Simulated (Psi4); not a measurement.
# CsBr (SMILES [Br][Cs]): a chain of runs, part 2 of 2

Psi4 1.11. The steps go on from the part before.

### 3 Vibrational wavenumbers at r2SCAN-3c/def2-mTZVPP (density fitting, core potential) (run 2)

brcs.dat

```
memory 1600 MB

molecule system {
  Br
  Cs 1 3.132739
  symmetry c1
}

set t 600.0
set rotational_symmetry_number 1

energy_value, wavefunction = frequency("r2scan-3c", return_wfn=True)
print_variables()
```

The run is started by

```bash
$ psi4 -n 1 brcs.dat brcs.out
```

brcs.out (excerpt; [...] marks lines left out):

```text
[...]
    !!!  WARNING: ECP capability is in beta. Please check occupations closely.  !!!
[...]
  Running in c1 symmetry.
[...]
  Nuclear repulsion =   53.209291090336606
[...]
  Multiplicity = 1
[...]
  Nalpha       = 22
  Nbeta        = 22
[...]
    Number of basis functions: 65
[...]
   @DF-RKS iter   1: -2593.90653747772240   -1.47672e+00   2.49167e-02 ADIIS/DIIS
[...]
   @DF-RKS iter  11: -2594.39706539251574   -1.59162e-11   5.13670e-09 DIIS
[...]
  @DF-RKS Final Energy: -2594.39706539251574
   => Energetics <=
    Nuclear Repulsion Energy =             53.2156783346745783
    One-Electron Energy =               -3726.3079510396260048
    Two-Electron Energy =                1173.2981837177881062
    DFT Exchange-Correlation Energy =     -94.6027734543401095
    Empirical Dispersion Energy =          -0.0002029510124652
    VV10 Nonlocal Energy =                  0.0000000000000000
    Total Energy =                      -2594.3970653925157421
[...]
 Multipole Moments:
 ------------------------------------------------------------------------------------
     Multipole            Electronic (a.u.)      Nuclear  (a.u.)        Total (a.u.)
 ------------------------------------------------------------------------------------
 L = 1.  Multiply by 2.5417464519 to convert [e a0] to [Debye]
 Dipole X            :          0.0000000            0.0000000            0.0000000
 Dipole Y            :          0.0000000            0.0000000            0.0000000
 Dipole Z            :        114.5830775         -110.1411409            4.4419366
 Magnitude           :                                                    4.4419366
[...]
  -Total Gradient:
     Atom            X                  Y                   Z
    ------   -----------------  -----------------  -----------------
       1       -0.000000000030    -0.000000000012     0.000668253748
       2        0.000000000033     0.000000000015     0.000635355797
[...]
  ==> Harmonic Vibrational Analysis <==
[...]
  Freq [cm^-1]                 145.9571
[...]
  IR activ [km/mol]            29.8534
[...]
  Total E_0, Enthalpy at 0 [K]                                                        -2594.39673255 [Eh]
[...]
  Total H, Enthalpy at  600.00 [K]                                                    -2594.38849532 [Eh]
[...]
  Total G, Gibbs energy at  600.00 [K]                                                -2594.45558821 [Eh]
[...]
```

The script printed:

```text
Warning: used thermodynamics relations inappropriate for low-frequency modes: ['145.9571']
```

Run time: 48 s. Hardware: 1 thread of Intel Xeon Platinum 8375C at 2.90GHz (Ice Lake), shared host; peak memory 0.44 GiB.

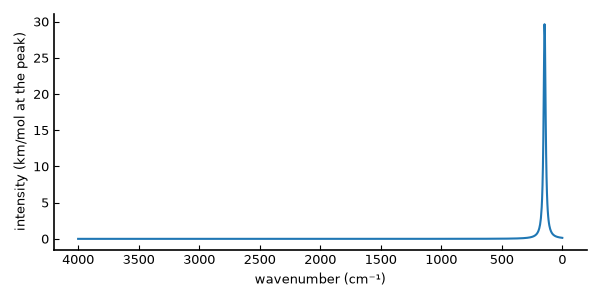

Harmonic infrared spectrum, unscaled, lines broadened by 10 cm⁻¹.

### 4 The energy at CCSD(T)/def2-TZVP (core potential) (run 3)

brcs.in

```
memory 1600 MB

molecule molecule1 {
  0 1
  Br     0.000000     0.000000    -0.037952
  Cs     0.000000     0.000000     3.094787
}

set globals {
  basis           def2-TZVP
  reference       rhf
  scf_type        pk
  num_frozen_docc 9
}

energy('ccsd(t)')
```

The run is started by

```bash
$ psi4 brcs.in brcs.out -n 1
```

brcs.out (excerpt; [...] marks lines left out):

```text
[...]
    !!!  WARNING: ECP capability is in beta. Please check occupations closely.  !!!
[...]
  Running in c2v symmetry.
[...]
  Nuclear repulsion =   53.209291090336599
[...]
  Multiplicity = 1
[...]
  Nalpha       = 22
  Nbeta        = 22
[...]
    Number of basis functions: 77
[...]
   @RHF iter   1: -2592.06851668512809   -2.19645e+00   2.95993e-02 DIIS/ADIIS
[...]
   @RHF iter  10: -2592.36751993351618   -8.18545e-12   9.80777e-09 DIIS
[...]
    Orbital Energies [Eh]
    ---------------------
    Doubly Occupied:
       1A1  -489.879343     2A1   -65.022438     1B1   -58.376816
       1B2   -58.376816     3A1   -58.376766     4A1    -9.695751
       5A1    -7.303733     2B1    -7.303627     2B2    -7.303627
       6A1    -3.044430     1A2    -3.044399     7A1    -3.044399
       3B1    -3.044392     3B2    -3.044392     8A1    -1.314970
       9A1    -0.860442     4B2    -0.681842     4B1    -0.681842
      10A1    -0.673126    11A1    -0.310941     5B2    -0.305903
       5B1    -0.305903
[...]
  @RHF Final Energy: -2592.36751993351618
   => Energetics <=
    Nuclear Repulsion Energy =             53.2092910903365990
    One-Electron Energy =               -3727.1618253222609383
    Two-Electron Energy =                1081.5850142984081685
    Total Energy =                      -2592.3675199335161778
[...]
 Multipole Moments:
 ------------------------------------------------------------------------------------
     Multipole            Electronic (a.u.)      Nuclear  (a.u.)        Total (a.u.)
 ------------------------------------------------------------------------------------
 L = 1.  Multiply by 2.5417464519 to convert [e a0] to [Debye]
 Dipole X            :          0.0000000            0.0000000            0.0000000
 Dipole Y            :          0.0000000            0.0000000            0.0000000
 Dipole Z            :        114.7901633         -110.1543623            4.6358011
 Magnitude           :                                                    4.6358011
[...]
      * MP2 total energy                      = -2592.749761559922263
[...]
      * CCSD total energy                     = -2592.760515327908706
[...]
      * CCSD(T) total energy                  = -2592.770855746248344
[...]
```

Wall time 11 s (1 thread of Intel Xeon Platinum 8375C at 2.90GHz (Ice Lake), shared host); peak memory 0.29 GiB.

### 5 What came out

The summary covers parts 1 to 2.

| quantity | value |
| --- | --- |
| run 1, r2SCAN-3c/def2-mTZVPP: total energy at the end | -2594.39707 Eh |
| run 1, r2SCAN-3c/def2-mTZVPP: dipole moment | 11.29 D |
| run 1, r2SCAN-3c/def2-mTZVPP: HOMO energy | -4.75 eV |
| run 1, r2SCAN-3c/def2-mTZVPP: LUMO energy | -1.05 eV |
| run 1, r2SCAN-3c/def2-mTZVPP: HOMO–LUMO gap | 3.70 eV |
| run 1, r2SCAN-3c/def2-mTZVPP: bond length | 3.133 Å |
| run 2, r2SCAN-3c/def2-mTZVPP: harmonic wavenumber | 146 cm⁻¹ |
| run 2, r2SCAN-3c/def2-mTZVPP: zero-point energy | 0.9 kJ/mol |
| run 2, r2SCAN-3c/def2-mTZVPP: ideal-gas entropy at 600 K (symmetry number 1 as used) | 70.2 cal/(mol K) |
| run 3, CCSD(T)/def2-TZVP: total energy | -2592.77086 Eh |
| run 3, CCSD(T)/def2-TZVP: HOMO energy (Hartree–Fock orbitals) | -8.32 eV |
| run 3, CCSD(T)/def2-TZVP: LUMO energy (Hartree–Fock orbitals) | -0.25 eV |
| run 3, CCSD(T)/def2-TZVP: HOMO–LUMO gap (Hartree–Fock orbitals) | 8.08 eV |
| run 3, CCSD(T)/def2-TZVP: correlation energy (9 core orbitals frozen) | -403.3 mEh |
| run 3, CCSD(T)/def2-TZVP: (T) correction | -10.34 mEh |
| run 3, CCSD(T)/def2-TZVP: T1 diagnostic | 0.006 |

The optimisation (run 1, r2SCAN-3c/def2-mTZVPP) took 4 steps and changed the energy by -0.006 eV. At r2SCAN-3c/def2-mTZVPP: The measured bond length is 3.072 Å (Huber and Herzberg, Constants of Diatomic Molecules); the computed value is 0.060 Å (2.0 %) too high. The one mode (run 2, r2SCAN-3c/def2-mTZVPP) is real, so the shape is a minimum at this level. The triples (run 3, CCSD(T)/def2-TZVP) make up 2.6 % of the correlation energy.
